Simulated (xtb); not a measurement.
Run report: C2H (charge −1), molecular dynamics

- system: C2H, charge −1, SMILES [C-]#C
- method: GFN2-xTB, ALPB solvent chcl3 (xtb 6.7.1)

The geometry comes from this level: PBE0-D4/def2-TZVPD.

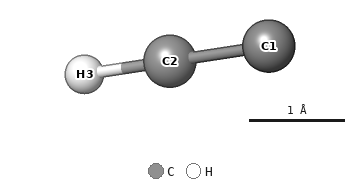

Figure 1. The starting structure (ball-and-stick view, seen at a tilt; atoms are numbered from 1 in the order of the input).

## Input file (mol.sdf)
```

     RDKit          3D

  3  2  0  0  0  0  0  0  0  0999 V2000
    0.6297    0.8964    0.4456 C   0  0  0  0  0  0  0  0  0  0  0  0
   -0.0298   -0.0424   -0.0209 C   0  0  0  0  0  0  0  0  0  0  0  0
   -0.5999   -0.8540   -0.4247 H   0  0  0  0  0  0  0  0  0  0  0  0
  2  1  3  0
  3  2  1  0
M  CHG  1   1  -1
M  END
$$$$
```

## File xtb.inp
```
$md
   temp=350
   time=0.3
   step=1
   dump=30
   hmass=1
   shake=0
   nvt=false
   sccacc=1
$end
```

Launched with:
```bash
xtb mol.sdf --alpb chcl3 -c -1 -u 0 --input xtb.inp --md -P 1 > run.log 2> xtb.err
```

## Log
```
* xtb version 6.7.1
   ID    Z sym.   atoms
    1    6 C      1, 2
    2    1 H      3

           -------------------------------------------------
          |                Calculation Setup                |
           -------------------------------------------------

          program call               : xtb mol.sdf --alpb chcl3 -c -1 -u 0 --input xtb.inp --md -P 1
          coordinate file            : mol.sdf
          omp threads                :                     1

########################################################################
[WARNING] Please study the warnings concerning your input carefully
-1- prog_main: Charge in sdf/mol input was overwritten
########################################################################

           -------------------------------------------------
          |                 G F N 2 - x T B                 |
           -------------------------------------------------

      * Hamiltonian:
        H0-scaling (s, p, d)           1.850000    2.230000    2.230000
        zeta-weighting                 0.500000
      * Dispersion:
        s8                             2.700000
        a1                             0.520000
        a2                             5.000000
        s9                             5.000000
      * Repulsion:
        kExp                           1.500000    1.000000
        rExp                           1.000000
      * Coulomb:
        alpha                          2.000000
        third order                    shell-resolved
        anisotropic                    true
        a3                             3.000000
        a5                             4.000000
        cn-shift                       1.200000
        cn-exp                         4.000000
        max-rad                        5.000000

      * Solvation model:               ALPB
        Solvent                        chcl3
        Parameter file                 internal GFN2-xTB/ALPB
        Dielectric constant                4.8100E+00
        Reference state                gsolv [1 M gas/solution]
        Free energy shift                  3.8910E-03 Eh       2.4417E+00 kcal/mol
        Temperature                        3.5000E+02 K
        Density                            1.4900E+00 kg/L
        Solvent mass                       1.1938E+02 g/mol
        Interaction kernel             P16
        Born radius scaling (c1)           1.3274E+00
        Born radii integrator          GBOBC
        Born offset                        0.0000E+00 a0       0.0000E+00 AA
        H-bond correction              false
        Ion screening                  false
        Surface tension                    1.0000E-05 Eh       1.5569E+01 dyn/cm
        Grid points                               230 per atom

          ...................................................
          :                      SETUP                      :
          :.................................................:
          :  # basis functions                   9          :
          :  # atomic orbitals                   9          :
          :  # shells                            5          :
          :  # electrons                        10          :
          :  max. iterations                   250          :
          :  Hamiltonian                  GFN2-xTB          :
          :  restarted?                      false          :
          :  GBSA solvation                   true          :
          :  PC potential                    false          :
          :  electronic temp.          300.0000000     K    :
          :  accuracy                    1.0000000          :
          :  -> integral cutoff          0.2500000E+02      :
          :  -> integral neglect         0.1000000E-07      :
          :  -> SCF convergence          0.1000000E-05 Eh   :
          :  -> wf. convergence          0.1000000E-03 e    :
          :  Broyden damping             0.4000000          :
          :  net charge                         -1          :
          :  unpaired electrons                  0          :
          ...................................................

 iter      E             dE          RMSdq      gap      omega  full diag
   1     -4.9862136 -0.498621E+01  0.951E+00    5.96       0.0  T
   2     -4.9823605  0.385310E-02  0.644E+00    5.76       1.0  T
   3     -4.9556480  0.267126E-01  0.442E+00    6.42       1.0  T
   4     -4.9998613 -0.442133E-01  0.315E-01    6.26       1.0  T
   5     -4.9998005  0.608239E-04  0.305E-01    6.27       1.0  T
   6     -4.9999391 -0.138614E-03  0.454E-02    6.30       1.3  T
   7     -4.9999446 -0.550778E-05  0.118E-02    6.30       4.9  T
   8     -4.9999446 -0.300237E-07  0.257E-03    6.30      22.4  T
   9     -4.9999446  0.537901E-09  0.112E-03    6.30      51.7  T
  10     -4.9999446 -0.388186E-08  0.710E-05    6.30     813.2  T
  11     -4.9999446  0.443841E-10  0.120E-04    6.30     479.2  T

   *** convergence criteria satisfied after 11 iterations ***

         #    Occupation            Energy/Eh            Energy/eV
      -------------------------------------------------------------
         1        2.0000           -0.4535790             -12.3425
         2        2.0000           -0.4006513             -10.9023
         3        2.0000           -0.2382043              -6.4819
         4        2.0000           -0.2382042              -6.4819
         5        2.0000           -0.2302362              -6.2650 (HOMO)
         6                          0.0012677               0.0345 (LUMO)
         7                          0.0012677               0.0345
         8                          0.2611661               7.1067
         9                          1.1784987              32.0686
      -------------------------------------------------------------
                  HL-Gap            0.2315039 Eh            6.2995 eV
             Fermi-level           -0.1144843 Eh           -3.1153 eV

 SCC (total)                   0 d,  0 h,  0 min,  0.001 sec
 SCC setup                      ...        0 min,  0.000 sec (  9.448%)
 Dispersion                     ...        0 min,  0.000 sec (  1.494%)
 classical contributions        ...        0 min,  0.000 sec (  0.342%)
 integral evaluation            ...        0 min,  0.000 sec (  9.222%)
 iterations                     ...        0 min,  0.001 sec ( 63.241%)
 molecular gradient             ...        0 min,  0.000 sec ( 12.374%)
 printout                       ...        0 min,  0.000 sec (  3.343%)

         :::::::::::::::::::::::::::::::::::::::::::::::::::::
         ::                     SUMMARY                     ::
         :::::::::::::::::::::::::::::::::::::::::::::::::::::
         :: total energy              -4.892822112578 Eh    ::
         :: total w/o Gsasa/hb        -4.889997134443 Eh    ::
         :: gradient norm              0.049358745232 Eh/a0 ::
         :: HOMO-LUMO gap              6.299542632939 eV    ::
         ::.................................................::
         :: SCC energy                -4.999944613151 Eh    ::
         :: -> isotropic ES            0.174736387950 Eh    ::
         :: -> anisotropic ES          0.008991904787 Eh    ::
         :: -> anisotropic XC          0.006255931631 Eh    ::
         :: -> dispersion             -0.001110184572 Eh    ::
         :: -> Gsolv                  -0.102900394818 Eh    ::
         ::    -> Gelec               -0.100075416683 Eh    ::
         ::    -> Gsasa               -0.006715997378 Eh    ::
         ::    -> Ghb                  0.000000000000 Eh    ::
         ::    -> Gshift               0.003891019244 Eh    ::
         :: repulsion energy           0.107122500573 Eh    ::
         :: add. restraining           0.000000000000 Eh    ::
         :: total charge              -1.000000000000 e     ::
         :::::::::::::::::::::::::::::::::::::::::::::::::::::

           -------------------------------------------------
          |                Property Printout                |
           -------------------------------------------------

    * Orbital Energies and Occupations

         #    Occupation            Energy/Eh            Energy/eV
      -------------------------------------------------------------
         1        2.0000           -0.4535790             -12.3425
         2        2.0000           -0.4006513             -10.9023
         3        2.0000           -0.2382043              -6.4819
         4        2.0000           -0.2382042              -6.4819
         5        2.0000           -0.2302362              -6.2650 (HOMO)
         6                          0.0012677               0.0345 (LUMO)
         7                          0.0012677               0.0345
         8                          0.2611661               7.1067
         9                          1.1784987              32.0686
      -------------------------------------------------------------
                  HL-Gap            0.2315039 Eh            6.2995 eV
             Fermi-level           -0.1144843 Eh           -3.1153 eV

     #   Z          covCN         q      C6AA      α(0)
     1   6 C        0.981    -0.529    57.401    12.725
     2   6 C        1.907    -0.259    38.908    10.074
     3   1 H        0.926    -0.212    11.799     5.371

 Mol. C6AA /au·bohr⁶  :        297.413310
 Mol. C8AA /au·bohr⁸  :       7433.693921
 Mol. α(0) /au        :         28.170256

Wiberg/Mayer (AO) data.
largest (>0.10) Wiberg bond orders for each atom

 ---------------------------------------------------------------------------
     #   Z sym  total        # sym  WBO       # sym  WBO       # sym  WBO
 ---------------------------------------------------------------------------
     1   6 C    3.000 --     2 C    2.957
     2   6 C    3.868 --     1 C    2.957     3 H    0.911
     3   1 H    0.955 --     2 C    0.911
 ---------------------------------------------------------------------------

molecular dipole:
                 x           y           z       tot (Debye)
 q only:       -0.374      -0.532      -0.264
   full:       -0.760      -1.082      -0.538       3.628
molecular quadrupole (traceless):
                xx          xy          yy          xz          yz          zz
 q only:        0.270      -2.183      -1.305      -1.085      -1.545       1.035
  q+dip:        0.216      -1.749      -1.045      -0.870      -1.238       0.829
   full:        0.356      -2.887      -1.725      -1.435      -2.043       1.369

           -------------------------------------------------
          | TOTAL ENERGY               -4.892822112578 Eh   |
          | GRADIENT NORM               0.049358745232 Eh/α |
          | HOMO-LUMO GAP               6.299542632939 eV   |
           -------------------------------------------------
           -------------------------------------------------
          |               Molecular Dynamics                |
           -------------------------------------------------
 trajectories on xtb.trj or xtb.trj.<n>

 MD time /ps        :    0.30
 dt /fs             :    1.00
 SCC accuracy       :    1.00
 temperature /K     :  350.00
 max steps          :   300
 block length (av.) :  5000
 dumpstep(trj) /fs  :   30.00    30
 dumpstep(coords)/fs: 1000.00  1000
 H atoms mass (amu) :     1
 # deg. of freedom  :     9
 SHAKE off
         time (ps)    <Epot>      Ekin   <T>   T     Etot       error
      0    0.00      0.00000   0.0200    0.    0.    -4.87287   -0.0000
    200    0.20     -4.86243   0.0036  437.  255.    -4.87934   -0.0011
 average properties
 Epot               :  -4.8704771996463370
 Epot (accurate SCC):  -4.8867653701286491
 Ekin               :   6.1964357684483919E-003
 Etot               :  -4.8642807638778889
 T                  :   434.81811172637310
 normal exit of md()

------------------------------------------------------------------------
------------------------------------------------------------------------
 total:
 *  cpu-time:     0 d,  0 h,  0 min,  0.138 sec
 * ratio c/w:     1.000 speedup
 SCF:
 *  cpu-time:     0 d,  0 h,  0 min,  0.001 sec
 * ratio c/w:     0.999 speedup
 MD:
 *  cpu-time:     0 d,  0 h,  0 min,  0.129 sec
 * ratio c/w:     1.000 speedup
```

## Standard error
```
normal termination of xtb
```

## Trajectory as extended XYZ (Å, eV, eV/Å), 10 frames, from step=0 to step=9
```
3
Properties=species:S:1:pos:R:3 step=0 time_fs=0.0 energy=-133.14047
C     0.6297    0.8964    0.4456
C    -0.0298   -0.0424   -0.0209
H    -0.5999   -0.8540   -0.4247
3
Properties=species:S:1:pos:R:3 step=1 time_fs=30.0 energy=-133.04107
C     0.6184    0.8641    0.4306
C    -0.0169   -0.0221   -0.0256
H    -0.6671   -0.9259   -0.4034
3
Properties=species:S:1:pos:R:3 step=2 time_fs=60.0 energy=-132.87619
C     0.6217    0.8684    0.4219
C    -0.0195   -0.0247   -0.0014
H    -0.6763   -0.9456   -0.5894
3
Properties=species:S:1:pos:R:3 step=3 time_fs=90.0 energy=-132.90242
C     0.6304    0.8812    0.4444
C    -0.0220   -0.0297   -0.0402
H    -0.7506   -1.0395   -0.3934
3
Properties=species:S:1:pos:R:3 step=4 time_fs=120.0 energy=-132.99778
C     0.6439    0.8991    0.4362
C    -0.0431   -0.0573   -0.0169
H    -0.6589   -0.9236   -0.5762
3
Properties=species:S:1:pos:R:3 step=5 time_fs=150.0 energy=-132.95116
C     0.6367    0.8899    0.4437
C    -0.0411   -0.0562   -0.0418
H    -0.5957   -0.8256   -0.3670
3
Properties=species:S:1:pos:R:3 step=6 time_fs=180.0 energy=-133.00858
C     0.6238    0.8718    0.4311
C    -0.0298   -0.0400   -0.0267
H    -0.5774   -0.8029   -0.3962
3
Properties=species:S:1:pos:R:3 step=7 time_fs=210.0 energy=-133.10367
C     0.6215    0.8682    0.4243
C    -0.0246   -0.0320   -0.0110
H    -0.6117   -0.8558   -0.5033
3
Properties=species:S:1:pos:R:3 step=8 time_fs=240.0 energy=-132.94088
C     0.6282    0.8783    0.4416
C    -0.0207   -0.0284   -0.0371
H    -0.7388   -1.0213   -0.3973
3
Properties=species:S:1:pos:R:3 step=9 time_fs=270.0 energy=-132.81690
C     0.6405    0.8945    0.4326
C    -0.0356   -0.0469   -0.0082
H    -0.7078   -0.9933   -0.6369
```

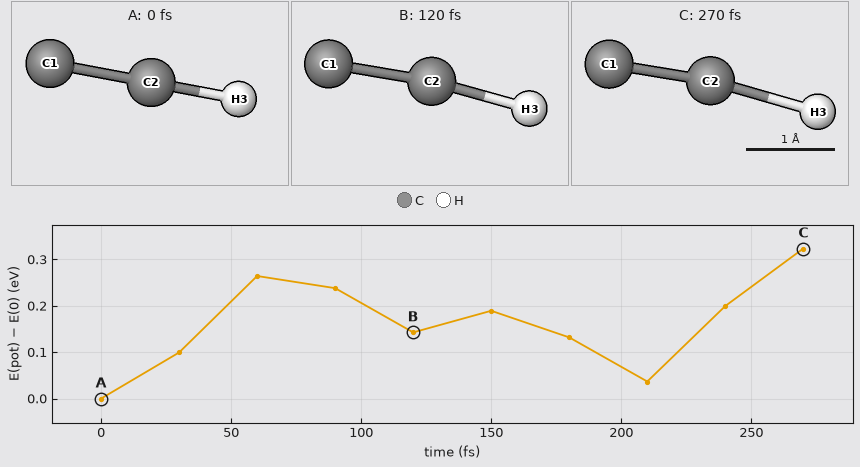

Figure 2. Frames of the molecular dynamics (ball-and-stick, seen at an oblique angle) above the curves, on which the letters mark them. The trajectory kept here has 10 frames over 270 fs. The potential energy ends 0.324 eV above its first value. After an unweighted best fit of the last frame on the first, the root-mean-square displacement is 0.12 Å.

## Key numbers

- outcome: finished
- trajectory: 10 frames kept, 270 fs
- electrons treated: 10
- potential energy (first step): −4.892822 hartree
- dispersion energy (first step): −0.001110 hartree
- solvation energy (first step): −0.102900 hartree
- basis functions (first step): 9
- hardware: 1 thread of Intel Xeon (Sapphire Rapids), 16 GiB of memory available, shared host
- peak memory: 0.068 GiB

## Remarks

Notes on the run: -1- prog_main: Charge in sdf/mol input was overwritten. So short a trajectory is not equilibrated.
